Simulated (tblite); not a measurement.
## Geometry relaxation, with input and output: C$_{4}$H$_{7}$FO$_{2}$Si (part 1 of 4)

System: C$_{4}$H$_{7}$FO$_{2}$Si.
Method: GFN2-xTB geometry optimisation, gas phase (tblite 0.8.0).

It belongs to a series of runs on one base structure; here: H on C replaced by CH3.

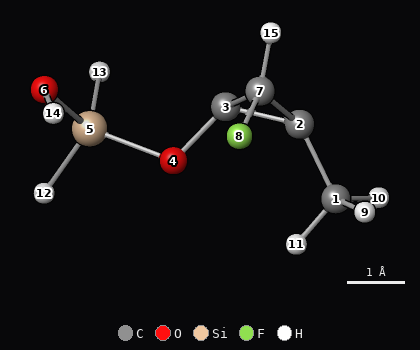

The structure as given in the input (ball-and-stick view, seen at a tilt; atoms are numbered from 1 in the order of the input). Bond lengths as drawn: C–C 1.36 to 1.47 Å, C–F 1.38 Å, C–H 1.09 to 1.10 Å, C–O 1.36 Å, H–O 0.97 Å, H–Si 1.48 to 1.49 Å and O–Si 1.65 to 1.68 Å.

## Input file
```
{"job": {"kind": "relax", "xc": "GFN2-xTB", "basis": "xTB"}, "charge": 0, "multiplicity": 1}
C     -1.620200    -0.163300    -1.873600
C     -1.427700     0.465300    -0.559800
C     -0.472900     0.190400     0.364700
O      0.485600    -0.745000     0.142200
Si     1.367800    -1.213000     1.488100
O      2.371500     0.028300     1.920000
C     -0.547300     1.531400    -0.194000
F      0.443900     1.919000    -1.072600
H     -1.604900     0.595700    -2.659900
H     -2.610300    -0.653200    -1.898600
H     -0.870400    -0.912300    -2.110200
H      2.197400    -2.389600     1.141400
H      0.470200    -1.546100     2.623800
H      2.716200     0.553700     1.177100
H     -0.903300     2.346900     0.430000
```

The first line tells a small driver script what to run in tblite; the rest is the geometry in Å.

Launched with:
```bash
OMP_NUM_THREADS=1 python <driver script> task.json out
```

## Log
```
step      E/eV     max force
  0    -726.22800    2.761
  1    -726.48673    2.181
  2    -726.73600    1.488
  3    -726.91555    1.024
  4    -727.02064    0.867
  5    -727.12760    0.829
  6    -727.20576    0.750
  7    -727.28342    0.617
  8    -727.36734    0.759
  9    -727.45741    0.826
 10    -727.55735    0.795
 11    -727.65586    0.799
 12    -727.72745    0.851
 13    -727.78023    0.711
 14    -727.83186    0.627
 15    -727.87974    0.570
 16    -727.90526    0.355
 17    -727.92679    0.356
 18    -727.94425    0.377
 19    -727.96335    0.385
 20    -727.98003    0.397
 21    -727.99481    0.364
 22    -728.00830    0.281
 23    -728.01682    0.234
 24    -728.02078    0.158
 25    -728.02416    0.155
 26    -728.02756    0.175
 27    -728.03111    0.147
 28    -728.03427    0.154
 29    -728.03699    0.140
 30    -728.04006    0.187
 31    -728.04432    0.231
 32    -728.04970    0.211
 33    -728.05531    0.206
 34    -728.06044    0.206
 35    -728.06530    0.166
 36    -728.07034    0.156
 37    -728.07484    0.140
 38    -728.07795    0.140
 39    -728.08039    0.114
 40    -728.08312    0.140
 41    -728.08615    0.135
 42    -728.08889    0.133
 43    -728.09118    0.145
 44    -728.09328    0.152
 45    -728.09524    0.151
 46    -728.09721    0.097
 47    -728.09868    0.082
 48    -728.09960    0.083
 49    -728.10023    0.078
 50    -728.10133    0.090
 51    -728.10231    0.100
 52    -728.10367    0.108
 53    -728.10560    0.168
 54    -728.10835    0.185
 55    -728.11101    0.124
 56    -728.11282    0.109
 57    -728.11400    0.091
 58    -728.11525    0.126
 59    -728.11700    0.133
 60    -728.11885    0.097
 61    -728.12033    0.130
 62    -728.12137    0.091
 63    -728.12245    0.100
 64    -728.12370    0.096
 65    -728.12472    0.059
 66    -728.12539    0.070
 67    -728.12581    0.059
 68    -728.12629    0.058
 69    -728.12681    0.049
 70    -728.12724    0.057
 71    -728.12779    0.063
 72    -728.12836    0.051
 73    -728.12883    0.044
 74    -728.12916    0.036
 75    -728.12946    0.035
 76    -728.12980    0.036
 77    -728.13016    0.043
 78    -728.13044    0.040
 79    -728.13065    0.071
 80    -728.13090    0.041
 81    -728.13139    0.042
 82    -728.13178    0.046
 83    -728.13220    0.055
 84    -728.13254    0.059
 85    -728.13305    0.067
 86    -728.13388    0.089
 87    -728.13456    0.180
 88    -728.13580    0.085
 89    -728.13653    0.058
 90    -728.13716    0.050
 91    -728.13752    0.073
 92    -728.13864    0.101
 93    -728.14004    0.084
 94    -728.14086    0.072
 95    -728.14123    0.081
 96    -728.14169    0.062
 97    -728.14226    0.087
 98    -728.14333    0.110
 99    -728.14401    0.095
100    -728.14457    0.056
101    -728.14482    0.034
102    -728.14500    0.026
103    -728.14515    0.029
104    -728.14532    0.044
105    -728.14547    0.037
106    -728.14564    0.070
107    -728.14583    0.058
108    -728.14602    0.060
109    -728.14612    0.046
110    -728.14621    0.042
111    -728.14636    0.044
112    -728.14662    0.043
113    -728.14695    0.043
114    -728.14723    0.048
115    -728.14743    0.051
116    -728.14765    0.047
117    -728.14786    0.039
118    -728.14802    0.019
119    -728.14808    0.023
120    -728.14811    0.017
121    -728.14814    0.016
122    -728.14824    0.016
123    -728.14830    0.018
124    -728.14835    0.013
125    -728.14837    0.012
126    -728.14839    0.017
127    -728.14841    0.026
128    -728.14844    0.028
129    -728.14846    0.027
130    -728.14850    0.018
131    -728.14857    0.020
132    -728.14868    0.023
133    -728.14889    0.032
134    -728.14923    0.051
135    -728.14963    0.052
136    -728.15014    0.050
137    -728.14793    0.257
138    -728.15064    0.034
139    -728.15076    0.021
140    -728.15089    0.025
141    -728.15092    0.017
142    -728.15095    0.014
143    -728.15097    0.011
144    -728.15100    0.012
145    -728.15103    0.013
146    -728.15105    0.009
```

## Trajectory as extended XYZ (Å, eV, eV/Å), 54 of the 147 frames kept, from step=0 to step=146
```
15
Properties=species:S:1:pos:R:3:forces:R:3 step=0 energy=-726.22800
C    -1.6202   -0.1633   -1.8736   -1.8160  -0.1050  -0.4960
C    -1.4277    0.4653   -0.5598   -0.3230  -1.3640  -1.3070
C    -0.4729    0.1904    0.3647    0.7840  -1.1650  -1.6030
O     0.4856   -0.7450    0.1422    0.2230  -0.6010   2.1900
Si    1.3678   -1.2130    1.4881    0.6980  -0.1010   0.3770
O     2.3715    0.0283    1.9200   -0.3920  -0.2490  -0.7580
C    -0.5473    1.5314   -0.1940    0.3390   2.3070   1.4780
F     0.4439    1.9190   -1.0726   -0.0890   0.3780   0.0330
H    -1.6049    0.5957   -2.6599   -0.0730   0.0000   0.1460
H    -2.6103   -0.6532   -1.8986    0.3370   0.0800  -0.1980
H    -0.8704   -0.9123   -2.1102    0.1910  -0.0950   0.3240
H     2.1974   -2.3896    1.1414   -0.3990   0.4390  -0.2020
H     0.4702   -1.5461    2.6238    0.3140   0.3710  -0.4240
H     2.7162    0.5537    1.1771   -0.2060  -0.2670   0.6360
H    -0.9033    2.3469    0.4300    0.4130   0.3730  -0.1960
15
Properties=species:S:1:pos:R:3:forces:R:3 step=3 energy=-726.91555
C    -1.6916   -0.1782   -1.9187    0.3620  -0.1330  -0.1430
C    -1.4076    0.4257   -0.6172    0.5030   0.6380   0.1120
C    -0.4247    0.1419    0.2219    0.3130   0.2120  -0.4090
O     0.4946   -0.7934    0.2923   -0.4460  -0.3280  -0.1120
Si    1.4167   -1.2339    1.5351    0.0620  -0.3410   0.7020
O     2.3488    0.0105    1.8966    0.5850   0.5160   0.6630
C    -0.5375    1.5706   -0.1306   -0.3120  -0.7540  -0.3070
F     0.4356    1.9594   -1.0613   -0.0530   0.5540   0.3080
H    -1.6174    0.6009   -2.6586   -0.2720   0.1210  -0.4080
H    -2.6339   -0.6699   -1.9210   -0.7450  -0.3160  -0.3090
H    -0.8796   -0.9062   -2.0874   -0.4550   0.0420  -0.1860
H     2.1730   -2.3658    1.1192    0.2530  -0.4760  -0.4290
H     0.4948   -1.5173    2.5994   -0.0710   0.0340   0.5540
H     2.7112    0.5508    1.2036    0.1020   0.2190  -0.1180
H    -0.8868    2.4128    0.4450    0.1730   0.0130   0.0810
15
Properties=species:S:1:pos:R:3:forces:R:3 step=6 energy=-727.20576
C    -1.7331   -0.1850   -1.9601   -0.4410   0.2010  -0.0210
C    -1.3605    0.4418   -0.6725    0.0870  -0.5300  -0.2440
C    -0.3482    0.1201    0.1096   -0.0530  -0.1020   0.4860
O     0.4609   -0.8681    0.3903   -0.0130  -0.0220   0.0080
Si    1.4680   -1.2597    1.6239    0.0180   0.3110  -0.1640
O     2.3905    0.0398    1.9471    0.1110  -0.1710   0.0130
C    -0.5496    1.5563   -0.1235    0.3700   0.6220  -0.1850
F     0.4264    2.0549   -1.0196    0.1120   0.4380   0.0490
H    -1.6612    0.6056   -2.7035   -0.3120  -0.2510  -0.2890
H    -2.7066   -0.6986   -1.9692    0.3450   0.4270  -0.0350
H    -0.9326   -0.9096   -2.1035   -0.3060  -0.2150  -0.4800
H     2.1820   -2.3975    1.0590   -0.0420   0.1330   0.0390
H     0.4995   -1.4978    2.6636    0.1880  -0.0480   0.5760
H     2.7160    0.5693    1.2145   -0.0640  -0.0430   0.2140
H    -0.8559    2.4364    0.4625    0.0000  -0.7490   0.0330
15
Properties=species:S:1:pos:R:3:forces:R:3 step=8 energy=-727.36734
C    -1.7696   -0.1730   -1.9842    0.1450  -0.0620  -0.1890
C    -1.3157    0.4279   -0.7113    0.1880  -0.1870  -0.2660
C    -0.3167    0.1155    0.0917   -0.0840  -0.1730   0.1360
O     0.4384   -0.9111    0.4304    0.1720   0.4310   0.2850
Si    1.4903   -1.2533    1.6641   -0.2850   0.0230  -0.1350
O     2.4329    0.0502    1.9867   -0.2620  -0.5270  -0.2570
C    -0.5315    1.5638   -0.1513    0.3710  -0.1620  -0.0280
F     0.4317    2.1476   -0.9899    0.1780   0.1180  -0.1340
H    -1.7147    0.5888   -2.7582   -0.2200  -0.0950  -0.1180
H    -2.7331   -0.6834   -1.9995   -0.0040   0.3720   0.2330
H    -0.9957   -0.9279   -2.1586   -0.3130  -0.0710  -0.4430
H     2.1885   -2.4102    1.0273   -0.2680   0.5880   0.3990
H     0.5179   -1.4929    2.7556    0.6970   0.0770  -0.0360
H     2.7154    0.5793    1.2352   -0.0210  -0.0180   0.2520
H    -0.8423    2.3867    0.4804   -0.2950  -0.3140   0.3020
15
Properties=species:S:1:pos:R:3:forces:R:3 step=11 energy=-727.65586
C    -1.8061   -0.1585   -2.0527    0.3440  -0.1810  -0.2080
C    -1.2052    0.3915   -0.8157    0.3100   0.4990  -0.2650
C    -0.2835    0.0936    0.0764    0.0620   0.1890  -0.7740
O     0.4230   -0.9162    0.5229   -0.1070   0.2990   0.0140
Si    1.4859   -1.2433    1.7154   -0.1700  -0.2660   0.3190
O     2.4747    0.0004    2.0195   -0.0110   0.0070   0.0920
C    -0.4582    1.5547   -0.1987   -0.3540  -0.5420   0.2680
F     0.4644    2.3073   -0.9523   -0.1140  -0.6330   0.2490
H    -1.8349    0.5526   -2.8695    0.1300   0.3210   0.0570
H    -2.7878   -0.5993   -2.0030   -0.4570   0.0990   0.5850
H    -1.1418   -0.9783   -2.3285    0.0170  -0.0580  -0.2460
H     2.1631   -2.3497    1.0368   -0.0530   0.0680   0.2450
H     0.6529   -1.4764    2.9141    0.4820   0.0620  -0.2220
H     2.7113    0.5931    1.3096    0.0810   0.1000   0.0240
H    -0.8622    2.2364    0.5442   -0.1580   0.0370  -0.1370
15
Properties=species:S:1:pos:R:3:forces:R:3 step=14 energy=-727.83186
C    -1.8187   -0.1649   -2.1141   -0.2770   0.1950   0.0060
C    -1.1266    0.4014   -0.9258   -0.0990  -0.3880  -0.2540
C    -0.2382    0.0767   -0.0161    0.1630  -0.2170   0.0010
O     0.4007   -0.8848    0.5919   -0.1710  -0.0360  -0.1960
Si    1.4740   -1.2494    1.7609    0.2260   0.3960  -0.4310
O     2.4916   -0.0277    2.0382    0.1390   0.2490   0.1770
C    -0.4525    1.5204   -0.1904   -0.2440   0.3560  -0.1780
F     0.4693    2.3180   -0.9012    0.0380  -0.3810   0.2880
H    -1.8841    0.5659   -2.9186    0.0770   0.0500   0.0420
H    -2.8445   -0.5333   -1.9376    0.4440   0.2530   0.2790
H    -1.2168   -1.0133   -2.4446   -0.1230   0.0520  -0.0660
H     2.1440   -2.3146    1.0661    0.1710  -0.4340  -0.0130
H     0.7748   -1.4609    2.9851   -0.2080  -0.1220   0.5090
H     2.7154    0.6064    1.3605    0.0440   0.0050   0.0170
H    -0.8929    2.1680    0.5639   -0.1800   0.0230  -0.1830
15
Properties=species:S:1:pos:R:3:forces:R:3 step=17 energy=-727.92679
C    -1.8322   -0.1522   -2.1482    0.0890   0.0440  -0.0850
C    -1.0858    0.3788   -0.9948    0.0840  -0.0520   0.1480
C    -0.2178    0.0648   -0.0651   -0.1710  -0.0450   0.1440
O     0.3818   -0.8785    0.6010    0.1770  -0.2460   0.0770
Si    1.4801   -1.2225    1.7581    0.1120  -0.1450   0.2090
O     2.5134   -0.0145    2.0683   -0.0980   0.0780  -0.0420
C    -0.4824    1.5089   -0.2104   -0.0360  -0.1670  -0.0620
F     0.4855    2.2837   -0.8470    0.2000   0.1070   0.0250
H    -1.9022    0.5834   -2.9425   -0.0620   0.0930  -0.0560
H    -2.8358   -0.4715   -1.8675    0.0200   0.0580   0.0300
H    -1.2764   -1.0210   -2.5157   -0.2060   0.1000  -0.0020
H     2.1502   -2.3382    1.0893   -0.0670   0.0370   0.1530
H     0.8297   -1.4636    3.0537    0.0910   0.0620  -0.3390
H     2.7267    0.6181    1.3864    0.1070   0.0720   0.0170
H    -0.9392    2.1324    0.5529   -0.2400   0.0040  -0.2160
15
Properties=species:S:1:pos:R:3:forces:R:3 step=19 energy=-727.96335
C    -1.8334   -0.1380   -2.1690    0.0690   0.0470   0.0470
C    -1.0617    0.3534   -1.0203    0.2030   0.2740   0.0890
C    -0.2247    0.0505   -0.0610   -0.0650  -0.0480   0.1030
O     0.3879   -0.8902    0.6036    0.1120  -0.1250   0.0800
Si    1.4908   -1.2143    1.7651    0.0480  -0.1650   0.1400
O     2.5149   -0.0037    2.0782   -0.0650   0.0930  -0.0130
C    -0.4957    1.4976   -0.2301    0.1710  -0.3250   0.1170
F     0.5135    2.2728   -0.8178   -0.0750  -0.0040   0.0930
H    -1.9180    0.5977   -2.9600   -0.0420   0.1580   0.0010
H    -2.8190   -0.4269   -1.8263   -0.2940  -0.0360  -0.0810
H    -1.3273   -1.0174   -2.5576   -0.0390  -0.1000  -0.0800
H     2.1476   -2.3458    1.1194   -0.0060   0.0120   0.0720
H     0.8670   -1.4619    3.0644   -0.0110   0.0680  -0.2220
H     2.7417    0.6293    1.4028    0.1130   0.1010  -0.0350
H    -0.9880    2.1048    0.5269   -0.1190   0.0490  -0.3110
15
Properties=species:S:1:pos:R:3:forces:R:3 step=22 energy=-728.00830
C    -1.8367   -0.1153   -2.1829   -0.0750  -0.0550   0.0990
C    -1.0187    0.3385   -1.0441    0.0560  -0.1820  -0.1160
C    -0.2333    0.0150   -0.0430    0.0830  -0.0990   0.0020
O     0.4042   -0.9236    0.6142   -0.0900   0.0970  -0.0610
Si    1.5207   -1.2157    1.7792   -0.0110   0.1500  -0.2220
O     2.5062    0.0288    2.0861   -0.0180   0.0460  -0.0610
C    -0.4914    1.4621   -0.2301    0.1620   0.0730   0.1910
F     0.5364    2.2536   -0.7697   -0.0680  -0.0690   0.0690
H    -1.9355    0.6345   -2.9687    0.0270   0.0000   0.2170
H    -2.8231   -0.3806   -1.7961   -0.0700   0.0720  -0.1940
H    -1.3898   -1.0161   -2.6024   -0.0150   0.0290  -0.0330
H     2.1501   -2.3654    1.1589    0.1440  -0.0610  -0.0270
H     0.8915   -1.4527    3.0521   -0.1740   0.0120   0.2200
H     2.7747    0.6533    1.4152    0.0360  -0.0090   0.0050
H    -1.0597    2.0917    0.4498    0.0130  -0.0030  -0.0890
15
Properties=species:S:1:pos:R:3:forces:R:3 step=25 energy=-728.02416
C    -1.8415   -0.1144   -2.1776    0.0090  -0.0560   0.0020
C    -1.0026    0.3256   -1.0498   -0.0460  -0.0340   0.0520
C    -0.2307    0.0012   -0.0404    0.0260   0.0330  -0.0280
O     0.4045   -0.9330    0.6146   -0.0060  -0.0600   0.0070
Si    1.5275   -1.2105    1.7723   -0.0550  -0.0480   0.0970
O     2.4999    0.0434    2.0822   -0.0290  -0.0140  -0.0410
C    -0.4806    1.4496   -0.2160   -0.0780  -0.0360  -0.1290
F     0.5392    2.2441   -0.7526    0.0790  -0.0200   0.0190
H    -1.9348    0.6477   -2.9482    0.0450   0.0510   0.0890
H    -2.8371   -0.3680   -1.8098   -0.0210   0.0490  -0.0510
H    -1.4034   -1.0131   -2.6120   -0.0420   0.0310  -0.0330
H     2.1649   -2.3745    1.1658    0.0690   0.1050   0.0370
H     0.8783   -1.4462    3.0547   -0.0010   0.0670  -0.0700
H     2.7889    0.6609    1.4142    0.0300   0.0040  -0.0220
H    -1.0769    2.0951    0.4210    0.0200  -0.0730   0.0730
15
Properties=species:S:1:pos:R:3:forces:R:3 step=28 energy=-728.03427
C    -1.8463   -0.1176   -2.1777    0.0020   0.0900  -0.0430
C    -0.9929    0.3025   -1.0560   -0.0710   0.0810   0.0370
C    -0.2236   -0.0089   -0.0427   -0.0230  -0.0650   0.0000
O     0.4019   -0.9460    0.6163   -0.0010  -0.0600   0.0230
Si    1.5236   -1.2077    1.7773    0.0610  -0.0090   0.0320
O     2.4916    0.0513    2.0733    0.0000   0.0360   0.0250
C    -0.4826    1.4366   -0.2262    0.0110  -0.0570  -0.0090
F     0.5569    2.2312   -0.7317   -0.0650  -0.0540  -0.0140
H    -1.9299    0.6676   -2.9210    0.0670   0.1110  -0.0840
H    -2.8512   -0.3397   -1.8207   -0.0300  -0.0570   0.0480
H    -1.4300   -1.0098   -2.6392   -0.0340  -0.0370  -0.0190
H     2.1888   -2.3618    1.1831    0.0350   0.0740   0.0310
H     0.8756   -1.4299    3.0583   -0.0320   0.0470  -0.0140
H     2.8054    0.6670    1.4149   -0.0070  -0.0330  -0.0370
H    -1.0918    2.0730    0.4105    0.0870  -0.0670   0.0250
```

Timing: the GFN2-xTB geometry optimisation behind this (15 atoms in its input) took 0.96 s on one thread of Arm Neoverse V1, with a peak memory of 0.18 GiB. The host was shared, so the time is rough.
